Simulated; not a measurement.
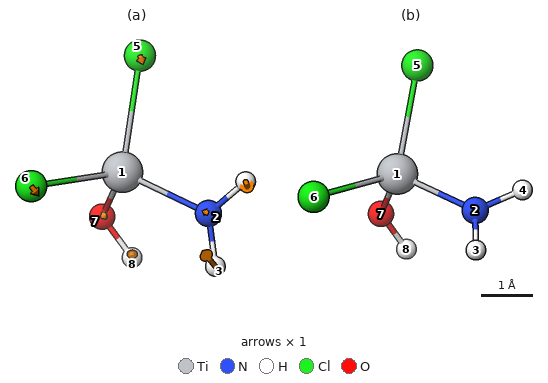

The structure of TiNH$_{3}$OCl$_{2}$ before (left) and after (right) a relaxation, at one scale. The orange arrows give the displacements, at their true length.

Style: ball-and-stick. Shown at a tilt.

The run prepares the start of a later molecular dynamics calculation, from a guessed geometry.

Computed with RKS PBE/def2-SVP. Settings: no spin polarisation; force threshold 0.02 eV/Å; at most 40 steps.

> What changed between the two?

After 9 geometry steps the energy has fallen by 24.6 kcal/mol. Largest force component: 2.5 eV/Å at the start, 0.0012 eV/Å at the end. The forces were under the threshold at step 7 (counted from 0), but the run went on from there. The largest move after the best rigid fit is that of H3, 0.75 Å. By element the largest moves are H 0.75 Å, Cl 0.28 Å, O 0.17 Å, N 0.16 Å, Ti 0.06 Å. Some distances before and after: Ti1–N2 2.060 → 1.858 Å, Ti1–Cl5 2.370 → 2.214 Å, Ti1–O7 1.919 → 1.787 Å, O7–H8 1.010 → 0.974 Å. Bond angles that change, for instance: Ti1–O7–H8 109.5° → 129.1°, H3–N2–H4 120.0° → 110.7°, Cl5–Ti1–Cl6 109.5° → 115.5°. Among other motions, groups turn about Ti1–N2 by about 45°. The run took 14 s on 4 threads of AMD EPYC 7B13 (Zen 3), on a shared host, peak memory 0.2 GiB.
